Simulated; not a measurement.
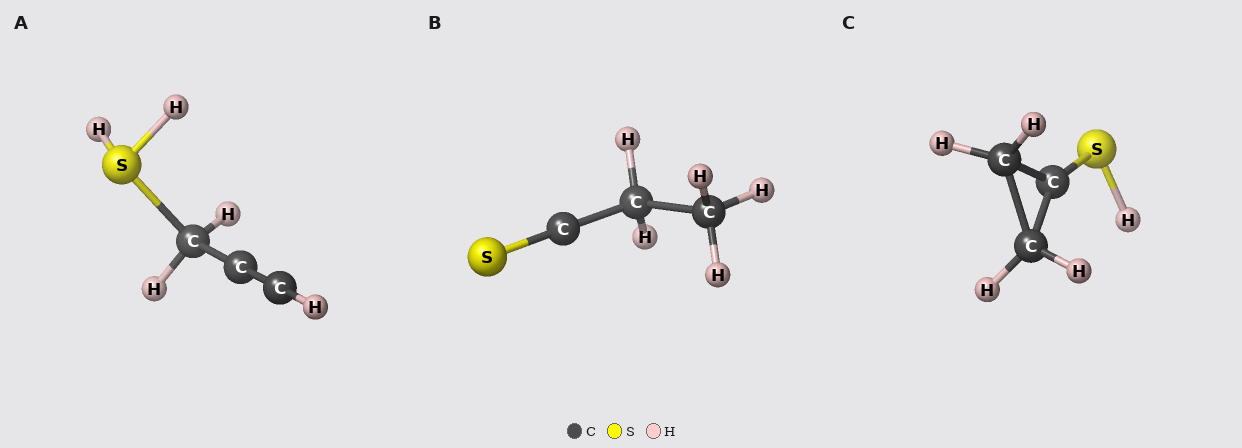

3 stationary structures of one formula. The species has charge +1 and is a spin singlet. Geometries: PBE0-D4/def2-TZVP. Electronic energies: B3LYP-D4/def2-TZVPP, without zero-point energy. No frequency run is at hand to confirm each as a minimum. Each is one conformer, not always the lowest.

### Rank them by energy, lowest first.

B is lowest; C lies 22.3 kcal/mol above it, A lies 36.9 kcal/mol above it.

Run times: 3 timed runs behind this (B3LYP-D4/def2-TZVPP; inputs of 9 atoms) took 3.1 to 3.3 s of wall time each, on 2 threads of Arm Neoverse V1. The hosts were shared with other jobs. The program was a development build.
